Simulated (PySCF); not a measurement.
## NMR shielding calculation of C$_{6}$H$_{6}$BFO$_{2}$

C$_{6}$H$_{6}$BFO$_{2}$ (2-fluorophenylboronic acid), computed with GIAO PBE0/pcSseg-1 NMR shielding, non-relativistic, gas phase (PySCF 2.14.0).

The geometry comes from this level: PBE0-D3(BJ)/ma-def2-SVP. Figures and captions count atoms from 1; the log counts them from 0 in places.

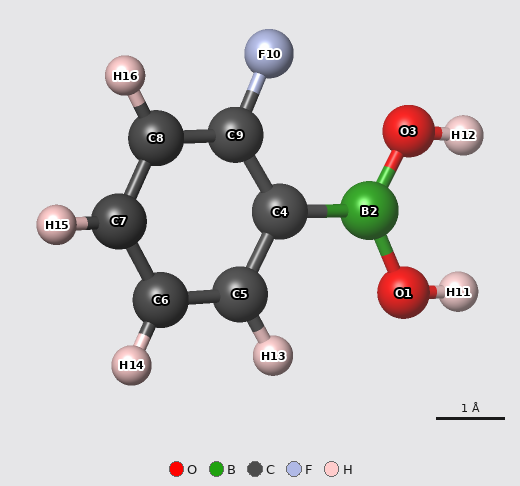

Fig. 1: The input geometry (ball-and-stick view, seen at a tilt; atoms are numbered from 1 in the order of the input).

## The input
```
{"job": {"kind": "nmr", "xc": "PBE0", "basis": "pcSseg-1", "pop": false}, "charge": 0, "multiplicity": 1}
O      2.444926    -1.326402     0.297691
B      1.925577    -0.086729     0.029096
O      2.694396     1.014142    -0.200673
C      0.361949     0.019389    -0.003833
C     -0.410806    -1.133068     0.226277
C     -1.802027    -1.106653     0.212198
C     -2.465201     0.096027    -0.036383
C     -1.737139     1.259451    -0.268972
C     -0.347460     1.199954    -0.248819
F      0.312662     2.337341    -0.476916
H      3.403011    -1.388450     0.314263
H      3.644572     0.877732    -0.164071
H      0.113448    -2.071510     0.420845
H     -2.370592    -2.020852     0.394591
H     -3.557289     0.131686    -0.050047
H     -2.225590     2.215250    -0.466306
```

The first line tells a small driver script what to run in PySCF; the rest is the geometry in Å.

Run on 1 CPU thread, shared host.

Launched with:
```bash
OMP_NUM_THREADS=1 python <driver script> task.json out
```

## The program's output
```
coarse grid: 14584 points
cycle   1  E = -506.6430325391  dE =  1.759e+00  |g| = 9.587e-01  |ddm| = 3.929e+00
cycle   2  E = -506.5154821371  dE =  1.276e-01  |g| = 1.298e+00  |ddm| = 1.505e+00
cycle   3  E = -506.8090078291  dE = -2.935e-01  |g| = 9.978e-02  |ddm| = 8.860e-01
cycle   4  E = -506.8108691080  dE = -1.861e-03  |g| = 5.076e-02  |ddm| = 1.398e-01
cycle   5  E = -506.8114873668  dE = -6.183e-04  |g| = 1.764e-02  |ddm| = 6.195e-02
cycle   6  E = -506.8115622618  dE = -7.490e-05  |g| = 3.896e-03  |ddm| = 1.793e-02
cycle   7  E = -506.8115657801  dE = -3.518e-06  |g| = 1.188e-03  |ddm| = 4.270e-03
final grid: 144712 points
cycle   8  E = -506.8932452264  dE = -4.411e-05  |g| = 9.218e-03  |ddm| = 4.092e-02
cycle   9  E = -506.8932300918  dE =  1.513e-05  |g| = 1.317e-02  |ddm| = 1.850e-02
cycle  10  E = -506.8932633813  dE = -3.329e-05  |g| = 1.166e-03  |ddm| = 1.092e-02
cycle  11  E = -506.8932636372  dE = -2.559e-07  |g| = 2.735e-04  |ddm| = 1.350e-03
cycle  12  E = -506.8932636483  dE = -1.107e-08  |g| = 1.433e-04  |ddm| = 3.382e-04
cycle  13  E = -506.8932636528  dE = -4.517e-09  |g| = 3.245e-05  |ddm| = 1.371e-04
cycle  14  E = -506.8932636531  dE = -2.265e-10  |g| = 1.019e-05  |ddm| = 3.489e-05
```

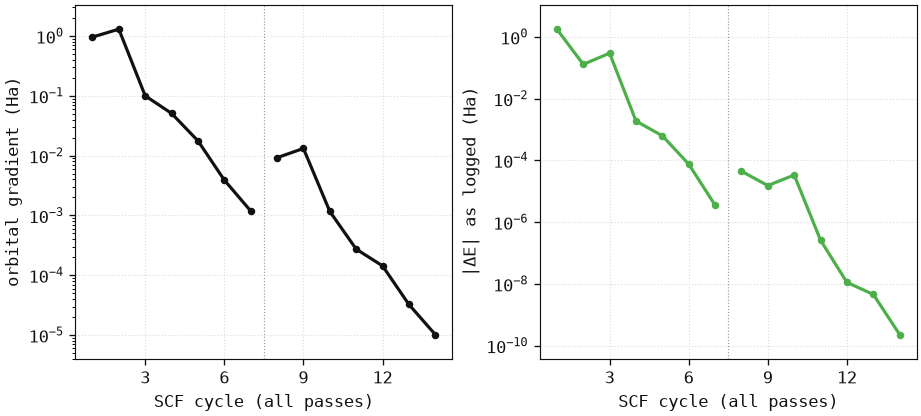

Fig. 2: Convergence of the self-consistent field: orbital gradient and size of the energy change against the SCF cycle. The dotted line marks the change from a coarse to the final integration grid. The first 7 cycles use a coarse grid, the final grid takes over at cycle 8, and the field converges after 14 cycles in all.

```
converged SCF energy = -506.8932636531

GIAO shielding tensors (ppm)
atom      isotropic    diamagn.    paramagn.     s11        s22        s33       span
  0 O      218.225     385.966    -167.741    136.589    257.477    260.610    124.021
  1 B       74.802     195.585    -120.783     62.121     73.207     89.077     26.956
  2 O      212.066     383.951    -171.885    124.791    250.893    260.513    135.722
  3 C       63.078     259.138    -196.060     -8.842     19.578    178.498    187.340
  4 C       39.626     253.198    -213.572    -73.952     21.846    170.984    244.936
  5 C       57.039     254.090    -197.051    -51.493     46.462    176.149    227.642
  6 C       45.057     255.243    -210.186    -63.958     27.999    171.130    235.088
  7 C       63.933     256.641    -192.708    -24.146     52.021    163.924    188.070
  8 C        7.947     247.548    -239.601    -85.913     26.625     83.129    169.042
  9 F      272.702     475.797    -203.096    180.244    264.130    373.730    193.486
 10 H       28.333      30.058      -1.726     22.422     24.254     38.322     15.900
 11 H       27.980      29.608      -1.628     21.914     24.193     37.833     15.919
 12 H       23.102      31.852      -8.751     18.531     22.138     28.637     10.106
 13 H       24.067      30.114      -6.047     20.728     24.754     26.718      5.990
 14 H       23.756      29.094      -5.337     20.525     24.351     26.393      5.868
 15 H       24.160      29.698      -5.539     20.556     24.525     27.398      6.842
```

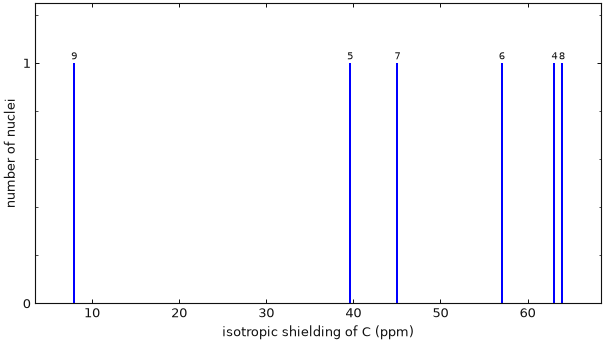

Fig. 3: Isotropic shieldings of the carbon nuclei in this fixed geometry, labelled by atom number; shielding grows to the right, so chemical shift grows to the left. The least shielded is C9 (7.9 ppm), the most shielded C8 (63.9 ppm).

## Key numbers

| quantity | value |
| --- | --- |
| outcome | converged |
| total energy | −506.893264 hartree |
| HOMO | −7.01 eV |
| LUMO | −0.86 eV |
| dipole moment | 2.35 D |
| isotropic shielding, O | 212.1 to 218.2 ppm |
| isotropic shielding, B | 74.8 ppm |
| isotropic shielding, C | 7.9 to 63.9 ppm |
| isotropic shielding, F | 272.7 ppm |
| isotropic shielding, H | 23.1 to 28.3 ppm |
| wall time | 31 s |
| peak memory | 1.2 GiB |

Hardware: one thread of Arm Neoverse V1. The machine was shared with other jobs.
